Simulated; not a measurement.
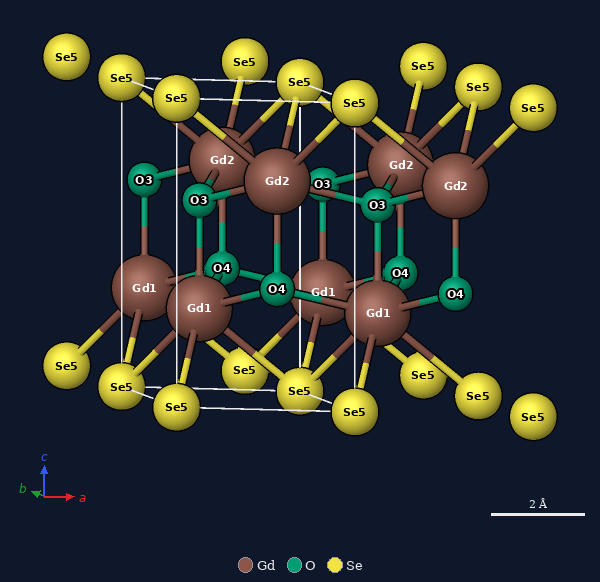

*The structure (ball-and-stick view of the cell of the calculation, repeated 2 × 2 × 1, seen slightly off an axis; atoms are numbered from 1 in the order of the input). An atom can appear more than once, as a periodic image.*

Near neighbours in the periodic cell (some may lie outside the picture): Gd has 4 O at 2.35 Å and 3 Se at 2.95 Å; O has 4 Gd at 2.35 Å; Se has 6 Gd at 2.95 Å.

# Gd$_{2}$SeO$_{2}$: single-point calculation

- system: Gd$_{2}$SeO$_{2}$ (P-3m1, 5 atoms in the cell)
- method: DFT PBEsol+U, scalar-relativistic, plane waves, PAW, Ueff = 6 eV on Gd f, spin-polarised

The structure was built on a prototype by a generator; it need not be a known phase. Figures and captions count atoms from 1; the log counts them from 0 in places.

### The input
```yaml
crystal:
  lattice:
    - [3.9357573, 0.0, 0.0]
    - [-1.96787865, 3.40846581, 0.0]
    - [0.0, 0.0, 6.70354673]
  atoms:
    - { symbol: Gd, position: [0.3333333333, 0.6666666667, 0.28], spin: 7.0 }
    - { symbol: Gd, position: [0.6666666667, 0.3333333333, 0.72], spin: 7.0 }
    - { symbol: O, position: [0.3333333333, 0.6666666667, 0.63] }
    - { symbol: O, position: [0.6666666667, 0.3333333333, 0.37] }
    - { symbol: Se, position: [0.0, 0.0, 0.0] }
basis:
  ecutwfc: 420
kpoints:
  mp_grid: { grid: [6, 6, 4] }
hamiltonian:
  xc: pbesol
  hubbard: { sites: [{ species: Gd, l: f, u_eff: 6.0 }] }
scf:
  occupations: { method: gaussian, width: 0.1 }
  lower_state_search: "off"
output:
  forces: true
  stress: true
  eigenvalues: true
  populations: true
  hubbard: { sites: [{ species: Gd, l: f }] }
magnetization:
  spin_polarized: true
```

Run on 8 threads of Arm Neoverse V2, 24 GiB of memory available, shared host.

Command:
```bash
dft run input.yaml --threads 8 --pin off --max-ram 14336MiB --backend cpu --events-out ev --progress --plain --runs-dir out
```

### What the program printed
```
Gd: projections on atomic orbitals take those of the free atom [Kr 4d10] 4f7 5s2 5p6 5d1 6s2, of charge +0.00 (hamiltonian.pseudopotentials.projection_atoms); the dataset's partial waves leave at most 2.5e-4 of an orbital's norm unspanned inside its sphere
O: projections on atomic orbitals take those of the free atom [He] 2s2 2p4, of charge +0.00 (hamiltonian.pseudopotentials.projection_atoms); the dataset's partial waves leave at most 1.9e-8 of an orbital's norm unspanned inside its sphere
Se: projections on atomic orbitals take those of the free atom [Ar] 3d10 4s2 4p4, of charge +0.00 (hamiltonian.pseudopotentials.projection_atoms); the dataset's partial waves leave at most 2.3e-6 of an orbital's norm unspanned inside its sphere
Engine: dft, aarch64-unknown-linux-gnu
Pseudopotentials: kind: paw
Pseudopotential: Gd, paw, valence charge 18, recommended cutoff 420 eV (normal), Gd.paw
Pseudopotential: O, paw, valence charge 6, recommended cutoff 420 eV (normal), O.paw
Pseudopotential: Se, paw, valence charge 16, recommended cutoff 420 eV (normal), Se.paw
Functional definition: PBEsol
  exchange = pbesol_x
  correlation = pbesol_c
Crystal: 5 atoms, lattice volume = 89.927 Å³
Basis set: ecut = 420 eV, 1775 PW (Γ), exchange–correlation on 54×54×90 points (8 copies of the dense FFT grid, shifted against one another)
Bands: 47, of which v1, the nominal top of the filled ones, is band 32 counted from 1 (31 counted from 0)
Symmetry: 12 space group operations
Space group: P-3m1 (ITA 164), of the structure as read, at distance tolerance 4.5e-5 Å
Magnetic group: BNS 164.85 (UNI 1315), of the structure as read, at distance tolerance 4.5e-5 Å
k-points: 24 of 144
Non-local potential: Gd, projectors of the file, l = 0: 3, l = 1: 2, l = 2: 2, l = 3: 3
Non-local potential: O, projectors of the file, l = 0: 2, l = 1: 2, l = 2: 1
Non-local potential: Se, projectors of the file, l = 0: 2, l = 1: 2, l = 2: 3, l = 3: 1
PAW form: soft (Blöchl's): semilocal exchange-correlation on the pseudo side does not see the compensation charge
PAW frozen core: Gd, regenerated for the run's functional, and the local potential with it (the file was generated under x = pbe(κ = 0.804, μ = 0.2195149727645171), c = pbe(β = 0.06672455060314922))
PAW frozen core: O, regenerated for the run's functional, and the local potential with it (the file was generated under x = pbe(κ = 0.804, μ = 0.2195149727645171), c = pbe(β = 0.06672455060314922))
PAW frozen core: Se, regenerated for the run's functional, and the local potential with it (the file was generated under x = pbe(κ = 0.804, μ = 0.2195149727645171), c = pbe(β = 0.06672455060314922))
PAW one-centre angular grid: Gd, 590 points (default); XC on 64 Gauss nodes
PAW one-centre angular grid: O, 110 points (default); XC on 64 Gauss nodes
PAW one-centre angular grid: Se, 590 points (default); XC on 64 Gauss nodes
Initial density: superposition of atomic densities (chi_scale 0.1, normalization cell, long waves kept (reshape's long-wave potential 0.19 eV rms))
Starting moments: Σ|m| = 14 μB on 2 of 5 sites
Initial wavefunctions: pseudopotential atomic-orbital guess
Functional: x = pbesol(κ = 0.804, μ = 0.12345679012345678), c = pbesol(β = 0.046)
SCF iter   1: F=—  HF=-25005.881600 eV  |F-HF|=—  |Δ(HF+E_count)|=         —  Δρ=2.39e-1 (↑2.25e-1 ↓2.39e-1)  dr2=4.99e0  dr2_m=4.30e1  M=14.000 μB ∫|m|=14.702 μB  β_m=1.00  ethr=3.10e-3  ⟨swp⟩=5.4  Hψ=8033  notcnv=0
preconditioner: auto → Resta (q_TF=auto, 2.578 Å⁻¹)  ε∞=5.4  [insulator: Δε(μ)=1.799 eV  Ē_g=13.164 eV  σ=0.100 eV  W_gap=1.00  n_scr=22 (ndim 8)  ℏωp=27.7 eV  f_vac=0.000  D(μ)=0.00/eV (n_scr^D=0)  ε∞_Penn≈5.4]
spin=Collinear: Resta preconditioning applied to the charge; magnetization (m = ρ↑ − ρ↓) channel mixes plain (no charge-response kernel on spin).
SCF iter   2: F=—  HF=-24998.176031 eV  |F-HF|=—  |Δ(HF+E_count)|=    7.71e0  Δρ=3.06e-2 (↑2.23e-2 ↓3.06e-2)  dr2=1.04e0  dr2_m=2.82e-1  M=14.000 μB ∫|m|=14.377 μB  β_m=1.00  ethr=3.10e-3  ⟨swp⟩=2.7  Hψ=4764  notcnv=0  defer=227
SCF iter   3: F=—  HF=-25004.729254 eV  |F-HF|=—  |Δ(HF+E_count)|=    6.55e0  Δρ=1.23e-2 (↑1.23e-2 ↓9.70e-3)  dr2=4.18e-1  dr2_m=5.70e-3  M=14.000 μB ∫|m|=14.265 μB  β_m=1.00  ethr=1.62e-3  ⟨swp⟩=3.1  Hψ=3795  notcnv=0  defer=227
SCF iter   4: F=—  HF=-25008.468302 eV  |F-HF|=—  |Δ(HF+E_count)|=    3.74e0  Δρ=3.95e-3 (↑3.95e-3 ↓2.74e-3)  dr2=5.27e-2  dr2_m=2.06e-3  M=14.000 μB ∫|m|=14.247 μB  β_m=0.30  ethr=6.54e-4  ⟨swp⟩=3.3  Hψ=4815  notcnv=0  defer=200
SCF iter   5: F=—  HF=-25010.179436 eV  |F-HF|=—  |Δ(HF+E_count)|=    1.71e0  Δρ=3.36e-3 (↑3.36e-3 ↓2.59e-3)  dr2=2.07e-2  dr2_m=2.78e-3  M=14.000 μB ∫|m|=14.242 μB  β_m=0.30  ethr=8.23e-5  ⟨swp⟩=2.6  Hψ=4050  notcnv=0  defer=183
Mixer restart at iter 5: flushing history
spin-set hold released at iteration 5 (site moments contracting): the magnetisation degrees of freedom join the quasi-Newton model from the next iteration; the mixer history was flushed
SCF iter   6: F=—  HF=-25010.984393 eV  |F-HF|=—  |Δ(HF+E_count)|=   8.05e-1  Δρ=2.71e-3 (↑2.71e-3 ↓2.52e-3)  dr2=1.27e-2  dr2_m=2.97e-3  M=14.000 μB ∫|m|=14.239 μB  β_m=0.65  ethr=3.24e-5  ⟨swp⟩=2.1  Hψ=3590  notcnv=0  defer=181
SCF iter   7: F=—  HF=-25011.779225 eV  |F-HF|=—  |Δ(HF+E_count)|=   7.95e-1  Δρ=1.76e-3 (↑1.76e-3 ↓7.86e-4)  dr2=2.42e-3  dr2_m=1.15e-3  M=14.000 μB ∫|m|=14.234 μB  β_m=0.66  ethr=1.98e-5  ⟨swp⟩=2.7  Hψ=4295  notcnv=0  defer=181
SCF iter   8: F=—  HF=-25011.779097 eV  |F-HF|=—  |Δ(HF+E_count)|=   1.28e-4  Δρ=5.52e-4 (↑4.16e-4 ↓5.52e-4)  dr2=8.32e-4  dr2_m=1.03e-4  M=14.000 μB ∫|m|=14.235 μB  β_m=0.70  ethr=3.79e-6  ⟨swp⟩=2.2  Hψ=3812  notcnv=0  defer=181
SCF iter   9: F=—  HF=-25011.779343 eV  |F-HF|=—  |Δ(HF+E_count)|=   2.45e-4  Δρ=3.21e-4 (↑3.21e-4 ↓2.39e-4)  dr2=3.65e-4  dr2_m=2.38e-5  M=14.000 μB ∫|m|=14.236 μB  β_m=0.81  ethr=1.30e-6  ⟨swp⟩=2.0  Hψ=3578  notcnv=0  defer=186
SCF iter  10: F=—  HF=-25011.779483 eV  |F-HF|=—  |Δ(HF+E_count)|=   1.41e-4  Δρ=2.22e-4 (↑2.22e-4 ↓1.85e-4)  dr2=1.50e-4  dr2_m=4.10e-6  M=14.000 μB ∫|m|=14.237 μB  β_m=0.74  ethr=5.70e-7  ⟨swp⟩=2.0  Hψ=2967  notcnv=0  defer=186
SCF iter  11: F=—  HF=-25011.779501 eV  |F-HF|=—  |Δ(HF+E_count)|=   1.74e-5  Δρ=5.97e-5 (↑5.64e-5 ↓5.97e-5)  dr2=2.19e-5  dr2_m=1.09e-7  M=14.000 μB ∫|m|=14.237 μB  β_m=0.83  ethr=2.35e-7  ⟨swp⟩=2.0  Hψ=2974  notcnv=0  defer=186
SCF iter  12: F=—  HF=-25011.779512 eV  |F-HF|=—  |Δ(HF+E_count)|=   1.19e-5  Δρ=1.05e-5 (↑1.05e-5 ↓9.76e-6)  dr2=7.08e-7  dr2_m=3.67e-9  M=14.000 μB ∫|m|=14.237 μB  β_m=0.91  ethr=3.43e-8  ⟨swp⟩=2.0  Hψ=2728  notcnv=0  defer=186
SCF iter  13: F=-25011.779513 eV  HF=-25011.779513 eV  |F-HF|=1.66e-9  |Δ(HF+E_count)|=   3.79e-7  Δρ=1.47e-6 (↑1.44e-6 ↓1.47e-6)  dr2=8.97e-9  dr2_m=4.56e-10  M=14.000 μB ∫|m|=14.237 μB  ethr=1.56e-10  ⟨swp⟩=11.3  Hψ=11484  notcnv=0
SCF 1 converged in 13 iterations: F = -25011.779513 eV  dr2 = 8.97e-9
  greatest PAW one-centre occupation: 1.000 electrons in one spin orbital (limit 2), on the Se atom at site 4 (counted from 0), in its partial waves of l = 2
```

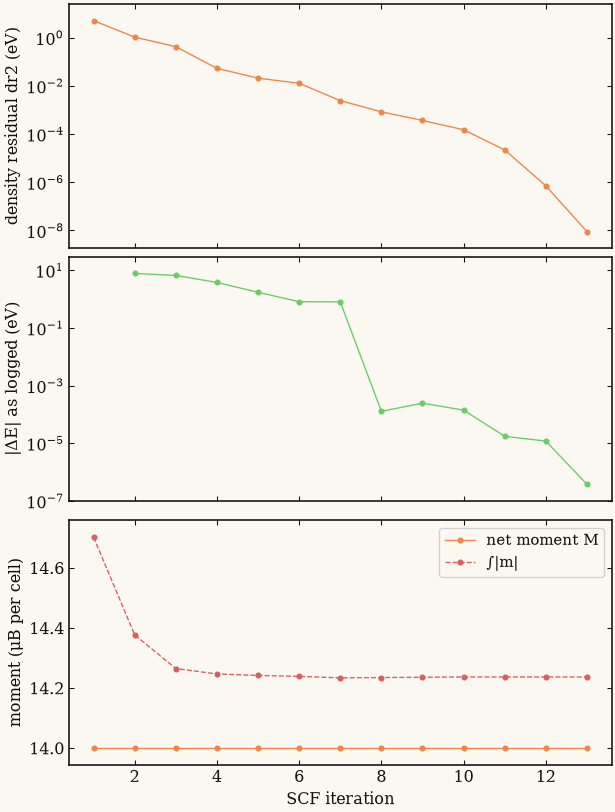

*Convergence of the self-consistent field: density residual dr2, size of the energy change and magnetic moment against the SCF iteration.*

The residual falls at every step. The net moment stays at 14.0 μB per cell.

```
SCF converged after 13 iterations
Magnetization: 14.0000 μB (39.0000 up, 25.0000 down)
Absolute magnetization: 14.2351 μB (∫|ρ↑−ρ↓|, with the PAW one-centre terms)
Spin contamination: 0.0166 ħ² per cell (⟨S²⟩ above its minimum at these occupations)
Per-site moments (μB) at R_I (Å): [(6.872648556776767, 0.9678245591437501), (6.872648556776768, 0.96782455914375), (-0.03785429615292565, 0.9678245591437501), (-0.03785429615292454, 0.96782455914375), (-0.033285956746545754, 1.2157557168218973)]
Free energy (F): -25011.779513 eV
Harris-Foulkes:  -25011.779513 eV  (|F-HF|=1.66e-9)
Internal energy: -25011.779513 eV  (E = F + TS)
E sigma→0 (E₀):  -25011.779513 eV
Fermi energy:    12.644082 eV
--- Per-component energies (eV) ---
  E_band       = -357.503525
  E_kinetic    = 1278.694575
  E_local      = -6711.219842  (includes V_loc(G=0)·N_el)
  E_nonlocal   = 80.737278
  E_hartree    = 2945.632495
  E_xc         = -717.233925
  E_vxc        = -796.247097  (∫ρ·V_xc dr)
  E_hubbard    = 0.289111  (on-site DFT+U / exact-exchange correction)
  E_vhub       = -41.658799  (the Hubbard potential's part of the band-sum identity)
  E_paw        = -14862.186341  (= ΣΔE_a)
  E_vpaw       = -59.078406  (= ΣTr[D̂ρ^β])
  E_aug_tail   = 0.004266  (compensation charges beyond the density's cutoff)
  E_ewald      = -7028.898498
  E_core_change = 2.401368  (= ΣΔE_core)
  E_smearing   = -0.000000  (= −TS)
  E_closure    = 0.000000  (closes the sum)
  Σ components = -25011.779513   (vs F -25011.779513, Δ=0.00e0)
--- Forces (eV/Å), atoms counted from 1 ---
  atom   1  Gd    -0.00000000    -0.00000000     1.23920640
  atom   2  Gd     0.00000000     0.00000000    -1.23920640
  atom   3  O     -0.00000000    -0.00000000    -0.04704938
  atom   4  O      0.00000000     0.00000000     0.04704938
  atom   5  Se     0.00000000     0.00000000     0.00000000
  max |Σ_I F_I| component: 4.63e-17 eV/Å
--- Stress (GPa, compression-positive) ---
       -4.361562      -0.000000       0.000000
        0.000000      -4.361562       0.000000
        0.000000       0.000000      -1.103025
  P = ⅓ Tr σ = -3.2754 GPa (-32.754 kbar)
--- Band table (eV; the first three rows and the last of 48) ---
  k-point 0 ↑: bands = ["-34.5565", "-34.5565", "-34.5535", "-34.5426", "-34.5426", "-32.3201", "-32.2905", "-10.2425", "-9.6421", "-9.6421", "-9.5850", "-9.5778", "-9.5778", "-5.0471", "-5.0461", "-0.2394", "4.9514", "4.9807", "4.9807", "5.0006", "5.0006", "5.0501", "5.0590", "5.0590", "5.0638", "5.0638", "5.0690", "5.0721", "5.0941", "5.0972", "8.1090", "8.1090", "8.2153", "8.3291", "8.4639", "8.4639", "11.0821", "11.3191", "11.3191", "14.1447", "14.9430", "14.9430", "15.5198", "16.6714", "16.6714", "16.9308", "17.7576"]
  k-point 1 ↑: bands = ["-34.5565", "-34.5565", "-34.5535", "-34.5426", "-34.5426", "-32.3189", "-32.2917", "-10.2065", "-9.6408", "-9.6408", "-9.6350", "-9.5791", "-9.5791", "-5.0506", "-5.0014", "-0.2960", "4.9635", "4.9771", "4.9771", "4.9907", "4.9907", "5.0229", "5.0464", "5.0656", "5.0656", "5.0746", "5.0746", "5.0943", "5.0970", "5.1347", "7.8587", "7.9741", "7.9741", "8.5882", "8.5882", "8.9393", "10.6377", "11.3778", "11.3778", "14.3565", "15.1360", "15.1360", "15.8764", "16.2998", "16.2998", "17.0210", "17.6589"]
  k-point 2 ↑: bands = ["-34.5565", "-34.5565", "-34.5535", "-34.5426", "-34.5426", "-32.3176", "-32.2930", "-10.1634", "-9.6920", "-9.6395", "-9.6395", "-9.5804", "-9.5804", "-5.0497", "-4.9607", "-0.3527", "4.9766", "4.9766", "4.9788", "4.9800", "4.9800", "5.0033", "5.0411", "5.0733", "5.0733", "5.0821", "5.0821", "5.0945", "5.0969", "5.1685", "7.7234", "7.8815", "7.8815", "8.6682", "8.6682", "9.7274", "9.8297", "11.4434", "11.4434", "14.5899", "15.4203", "15.4203", "15.8989", "15.8989", "16.0742", "17.3809", "17.5146"]
  k-point 23 ↓: bands = ["-34.5627", "-34.5627", "-34.5593", "-34.5487", "-34.5487", "-29.2255", "-29.2255", "-8.5629", "-8.5629", "-7.7305", "-7.6531", "-7.4437", "-7.4437", "-3.9364", "-3.9364", "0.1387", "7.7155", "7.7155", "8.3696", "9.1152", "9.1152", "9.4007", "10.0383", "10.2292", "10.2292", "14.9162", "15.4628", "16.0405", "16.0405", "16.1716", "16.2380", "16.2380", "16.2712", "16.2712", "16.3005", "16.3651", "16.3651", "16.4158", "16.4158", "16.4431", "16.5484", "17.2213", "17.2213", "18.2655", "18.4595", "18.4595", "18.9626"]
Occupation matrices written to [file]
--- Löwdin populations: 5 sites ---
  site symbol       q [e]    m [muB]
     0     Gd     17.1536     7.0501
     1     Gd     17.1536     7.0501
     2      O      6.6148    -0.0351
     3      O      6.6148    -0.0351
     4     Se     16.3574    -0.0364
  spilling = 0.001653 (of n_electrons = 64.000000)
--- Occupation matrices: 2 shells (run DFT+U table (all-electron-ortho-atomic); ε = 6.68e-5) ---
  Gd0 f_4F: site group C3v (3m)
  Gd0 f_4F up     Tr n = 6.9955  λ = 0.998 0.999 0.999 0.999 1.000 1.000 1.000  [y(3x2-y2) 0.66 A1(1.00) | z3 0.66 A1(1.00) | 2× z(x2-y2) 0.38 E(1.00) | 2× xz2 0.38 E(1.00) | x(x2-3y2) 1.00 A2(1.00)]
  Gd0 f_4F dn     Tr n = 0.0440  λ = 0.005 0.005 0.005 0.005 0.006 0.006 0.012  [2× x(x2-3y2) 0.50 A1(0.50) | 2× z(x2-y2) 0.28 E(1.00) | 2× xz2 0.28 E(1.00) | z3 0.52 A1(1.00)]
  Gd1 f_4F: site group C3v (3m)
  Gd1 f_4F up     Tr n = 6.9955  λ = 0.998 0.999 0.999 0.999 1.000 1.000 1.000  [y(3x2-y2) 0.66 A1(1.00) | z3 0.66 A1(1.00) | 2× z(x2-y2) 0.38 E(1.00) | 2× xz2 0.38 E(1.00) | x(x2-3y2) 1.00 A2(1.00)]
  Gd1 f_4F dn     Tr n = 0.0440  λ = 0.005 0.005 0.005 0.005 0.006 0.006 0.012  [2× x(x2-3y2) 0.50 A1(0.50) | 2× z(x2-y2) 0.28 E(1.00) | 2× xz2 0.28 E(1.00) | z3 0.52 A1(1.00)]
  Tr n, λ and their labels are of the run-group-symmetrised matrices; stabiliser: 12 of 24 elements of G0×{1,Θ} (closed), max defect 1.4e-15 at τ = 1.4e-5
```

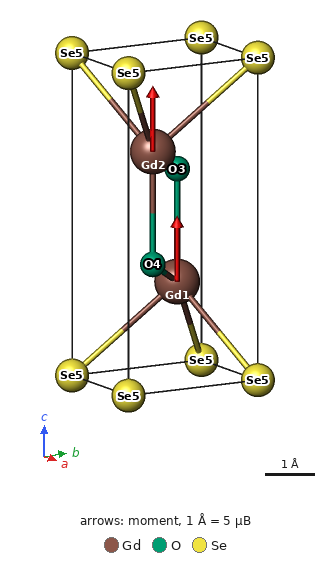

*Magnetic moments of the sites as red arrows (ball-and-stick view of the cell of the calculation, seen slightly off an axis; atoms are numbered from 1 in the order of the input); small moments hardly show. The run is collinear, so the axis drawn is arbitrary.*

Site moments: Gd1, Gd2 (6.87 μB). They are counted near the atoms and needn't add up to the moment of the cell.

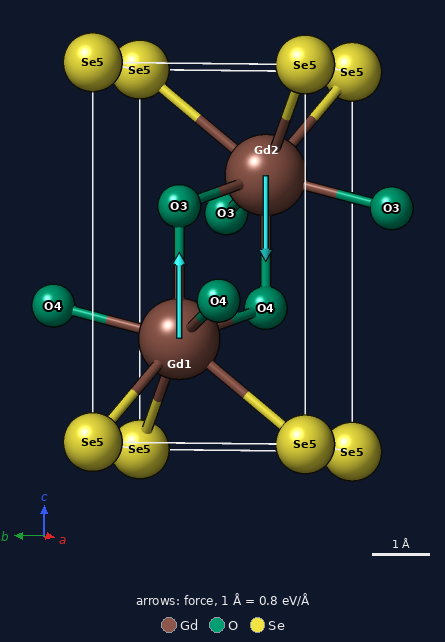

*Forces on the atoms as teal arrows (ball-and-stick view of the cell of the calculation, seen at an oblique angle; bonded neighbours outside the cell are drawn too; atoms are numbered from 1 in the order of the input); the smallest are left out.*

The largest act on Gd1, Gd2 (1.24 eV/Å). The geometry is not a stationary point of this energy.

### Key numbers

| quantity | value |
| --- | --- |
| outcome | converged |
| space group (tolerance 0.01 Å) | P-3m1 (164) |
| electrons treated | 64 |
| free energy | −25011.7795 eV |
| Fermi energy | 12.644 eV |
| gap on the k-point mesh | 2.40 eV |
| net moment of the cell | 14.00 μB |
| integrated absolute moment | 14.24 μB |
| pressure | −3.28 GPa |
| largest force (length of the vector) | 1.239 eV/Å |
| wall time | 3.6 s (CPU time 24 s) |
| peak memory | 0.73 GiB |

The electronic state found may not be the lowest one. DFT+U on an f shell has many self-consistent states, and spin–orbit coupling is left out here.
